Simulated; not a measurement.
# SnCl4 (charge +1): geometry relaxation

The run: geometry relaxation of SnCl4, charge +1, multiplicity 2. Method and program: r2SCAN/def2-SVP, UKS, core potentials def2-SVP.

The geometry comes from this level: PBE0-D4/def2-TZVP. Figures and captions count atoms from 1; the log counts them from 0 in places.

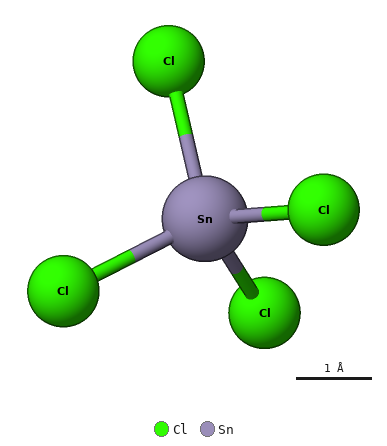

Fig. 1: The input geometry (ball-and-stick view, seen at a tilt). Sticks mark near contacts. Bond lengths as drawn: Cl–Sn 2.29 Å.

### The input
```yaml
crystal:
  periodic: [false, false, false]
  atoms:
    - {symbol: Cl, position_ang: [-1.096620, -0.161700, 2.000940]}
    - {symbol: Sn, position_ang: [-0.000010, -0.000000, -0.000030]}
    - {symbol: Cl, position_ang: [1.898840, -1.273760, 0.066050]}
    - {symbol: Cl, position_ang: [-1.361990, -0.748170, -1.678550]}
    - {symbol: Cl, position_ang: [0.559780, 2.183620, -0.388420]}
basis:
  gaussian:
    orbitals: def2-SVP
relax: {}
hamiltonian:
  xc: r2scan
total_charge: 1
magnetization:
  spin_polarized: true
  initial_magnetization: 1
```

Launch command:
```bash
dft run in.yaml --threads 1 --pin off --max-ram 3480MiB --events-out events.jsonl --progress --plain --runs-dir runs
```

### Log
```
The last accepted step is kept in runs//last_step.txt (removed where the run ends without a failure and the disk answers)
Functional definition: r2SCAN
  name "r2SCAN"
  parameter k0 = 0.174
  parameter k1 = 0.065
  parameter a1 = 4.9479
  exchange = r2scan_x(k0 = k0, k1 = k1, a1 = a1)
  correlation = r2scan_c
1071 factors; their error is unknown
mean field evaluation 1: about -55897.4563 eV, gradient 1.7e1 eV
mean field evaluation 2: about -55889.2645 eV, gradient 3.6e1 eV
mean field evaluation 4: about -55896.5510 eV, gradient 1.5e1 eV
mean field evaluation 8: about -55898.9773 eV, gradient 6.5e-1 eV
mean field evaluation 16: about -55898.9404 eV, gradient 1.5e-5 eV
mean field evaluation 32: about -55898.7779 eV, gradient 3.5e0 eV
mean field evaluation 64: about -55898.9404 eV, gradient 4.1e-4 eV
mean field evaluation 96: about -55898.7733 eV, gradient 4.0e0 eV
mean field evaluation 128: about -55898.9142 eV, gradient 6.8e-3 eV
mean field evaluation 160: about -55898.9404 eV, gradient 1.5e-3 eV
mean field -55898.94038584 eV, -2054.2481695168 hartree, gradient 3.2e-6 eV, S^2 0.751805; 20 other end points of the search recorded, 0 dependent functions left out
the calculation of the forces begins
reference -55898.94039553 eV, -2054.2481698732 hartree; 45, 44 occupied and 53, 54 virtual orbitals, 1071 factors
relax step   1: F+E_penalty+E_count = -55898.94038584 eV  Δ(F+E_penalty+E_count) = +0.000e0 eV  max|allowed force component| = 8.239e-1 eV/Å  Δτ_max = 0.0000 Å  (779 SCF iters, accepted)
these checks for a lower state are left out or cut short: starts, cluster_reference, orbital_swaps, neighbouring_geometries, increment
1071 factors; their error is unknown
mean field -55899.03115769 eV, -2054.2515053208 hartree, gradient 9.3e-7 eV, S^2 0.751845; 0 other end points of the search recorded, 0 dependent functions left out
the calculation of the forces begins
reference -55899.03116742 eV, -2054.2515056783 hartree; 45, 44 occupied and 53, 54 virtual orbitals, 1071 factors
relax step   2: F+E_penalty+E_count = -55899.03115769 eV  Δ(F+E_penalty+E_count) = -9.077e-2 eV  max|allowed force component| = 1.664e-1 eV/Å  Δτ_max = 0.0838 Å  (69 SCF iters, accepted)
these checks for a lower state are left out or cut short: starts, cluster_reference, orbital_swaps, neighbouring_geometries, increment
1071 factors; their error is unknown
mean field -55899.03702042 eV, -2054.2517207724 hartree, gradient 9.1e-6 eV, S^2 0.751819; 0 other end points of the search recorded, 0 dependent functions left out
the calculation of the forces begins
reference -55899.03703014 eV, -2054.2517211295 hartree; 45, 44 occupied and 53, 54 virtual orbitals, 1071 factors
relax step   3: F+E_penalty+E_count = -55899.03702042 eV  Δ(F+E_penalty+E_count) = -5.863e-3 eV  max|allowed force component| = 1.320e-2 eV/Å  Δτ_max = 0.0279 Å  (59 SCF iters, accepted)
these checks for a lower state are left out or cut short: starts, cluster_reference, orbital_swaps, neighbouring_geometries, increment
1071 factors; their error is unknown
mean field evaluation 192: about -55899.0372 eV, gradient 1.8e-5 eV
mean field -55899.03723184 eV, -2054.2517285418 hartree, gradient 1.9e-6 eV, S^2 0.751813; 0 other end points of the search recorded, 0 dependent functions left out
the calculation of the forces begins
reference -55899.03724156 eV, -2054.2517288989 hartree; 45, 44 occupied and 53, 54 virtual orbitals, 1071 factors
relax step   4: F+E_penalty+E_count = -55899.03723184 eV  Δ(F+E_penalty+E_count) = -2.114e-4 eV  max|allowed force component| = 7.794e-4 eV/Å  Δτ_max = 0.0110 Å  (70 SCF iters, accepted)
1071 factors; their error is unknown
mean field evaluation 224: about -55898.7951 eV, gradient 4.2e0 eV
mean field evaluation 256: about -55899.0053 eV, gradient 2.6e-5 eV
```

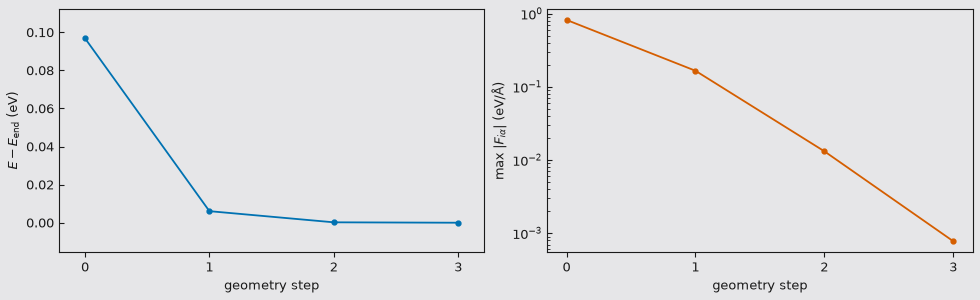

Fig. 2: Progress of the relaxation, step by step (the first geometry is step 0 here and step 1 in the log).

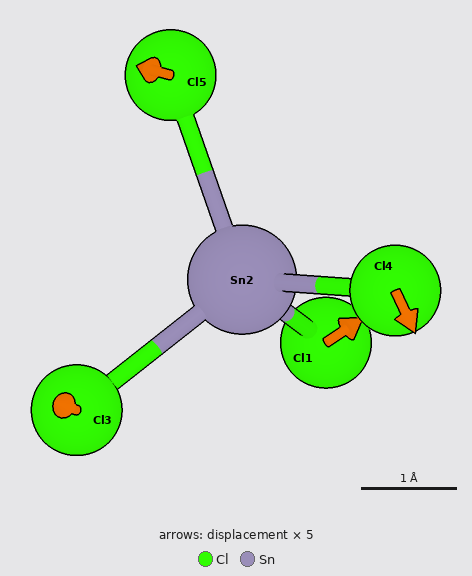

Fig. 3: The starting structure with the displacements as orange arrows, magnified 5 times (ball-and-stick view, seen at a tilt). The two geometries are laid on each other by the best rigid fit. Over 3 geometry steps the energy falls by 0.097 eV. Largest force component: 0.82 eV/Å at the start, 0.00078 eV/Å at the end. The largest moves after the best rigid fit, 0.10 Å, are those of Cl1, Cl3, Cl4 and Cl5. Sn stays in place. Among the contacts that change: Cl1–Sn2 2.287 → 2.338 Å. Among the angles that change: Cl1–Sn2–Cl3 109.5° → 114.0°, Cl1–Sn2–Cl4 109.5° → 107.3°. (Atoms are counted from 1 in the order of the input.)

```
mean field -55899.03723184 eV, -2054.2517285418 hartree, gradient 1.9e-6 eV, S^2 0.751813; 11 other end points of the search recorded, 0 dependent functions left out
the calculation of the forces begins
reference -55899.03724156 eV, -2054.2517288989 hartree; 45, 44 occupied and 53, 54 virtual orbitals, 1071 factors
Total energy: -55899.03724156 eV, -2054.2517288989 hartree
Atom 0 at    -1.185605    -0.108351     2.012304 Å, force    -0.000646     0.000470    -0.000112 eV/Å
Atom 1 at    -0.000004    -0.000014    -0.000018 Å, force     0.000018    -0.000008     0.000050 eV/Å
Atom 2 at     1.959233    -1.275878    -0.019052 Å, force     0.000323     0.000109    -0.000734 eV/Å
Atom 3 at    -1.395630    -0.846881    -1.673878 Å, force    -0.000174    -0.000779     0.000177 eV/Å
Atom 4 at     0.622006     2.231114    -0.319366 Å, force     0.000479     0.000209     0.000619 eV/Å
Dipole moment:     0.000001     0.000007     0.000005 e Å
```

### Trajectory as extended XYZ (Å, eV, eV/Å), 4 frames, from step=1 to step=4
```
5
Properties=species:S:1:pos:R:3:forces:R:3 step=1 energy=-55898.94039
Cl   -1.0966   -0.1617    2.0009   -0.4664  -0.0148   0.7285
Sn    0.0000    0.0000    0.0000    0.0002   0.0001   0.0008
Cl    1.8988   -1.2738    0.0660    0.7318  -0.4597  -0.0453
Cl   -1.3620   -0.7482   -1.6785   -0.5175  -0.3494  -0.6004
Cl    0.5598    2.1836   -0.3884    0.2518   0.8239  -0.0836
5
Properties=species:S:1:pos:R:3:forces:R:3 step=2 energy=-55899.03116
Cl   -1.1663   -0.1315    2.0362    0.0694   0.0247  -0.1595
Sn    0.0000    0.0000    0.0000    0.0000   0.0000   0.0001
Cl    1.9625   -1.2931    0.0152   -0.1406   0.1027  -0.0239
Cl   -1.4018   -0.8189   -1.6995    0.1029   0.0391   0.1369
Cl    0.6056    2.2434   -0.3519   -0.0318  -0.1664   0.0464
5
Properties=species:S:1:pos:R:3:forces:R:3 step=3 energy=-55899.03702
Cl   -1.1784   -0.1152    2.0171    0.0005   0.0055  -0.0132
Sn    0.0000    0.0000    0.0000    0.0000   0.0000   0.0001
Cl    1.9579   -1.2796   -0.0087   -0.0085   0.0088  -0.0074
Cl   -1.3958   -0.8375   -1.6796    0.0068  -0.0028   0.0122
Cl    0.6163    2.2322   -0.3288    0.0012  -0.0115   0.0084
5
Properties=species:S:1:pos:R:3:forces:R:3 step=4 energy=-55899.03723
Cl   -1.1856   -0.1084    2.0123   -0.0006   0.0005  -0.0001
Sn    0.0000    0.0000    0.0000    0.0000   0.0000   0.0001
Cl    1.9592   -1.2759   -0.0191    0.0003   0.0001  -0.0007
Cl   -1.3956   -0.8469   -1.6739   -0.0002  -0.0008   0.0002
Cl    0.6220    2.2311   -0.3194    0.0005   0.0002   0.0006
```

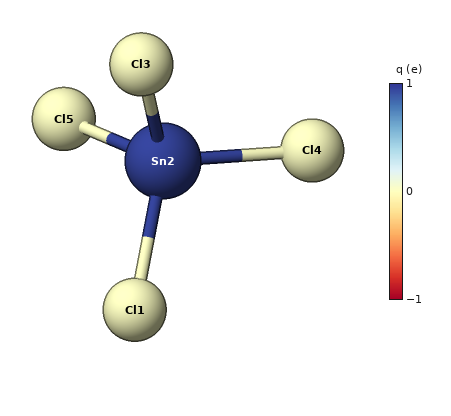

Fig. 4: Mulliken charges, as the colour of each atom (ball-and-stick view, seen at a tilt; atoms are numbered from 1 in the order of the input). By element: Cl +0.01 and Sn +0.95 e.

### Results in brief

| quantity | value |
| --- | --- |
| outcome | converged |
| total energy | −2054.251729 hartree |
| basis functions | 98 |
| largest force | 0.001 eV/Å |
| ⟨S²⟩ | 0.752 |
| SCF solution under orbital rotations | stable |
| hardware | 1 thread of Arm Neoverse V1, 24 GiB of memory available, shared host |
| wall time | 9.2 min |
| peak memory | 0.3 GiB |
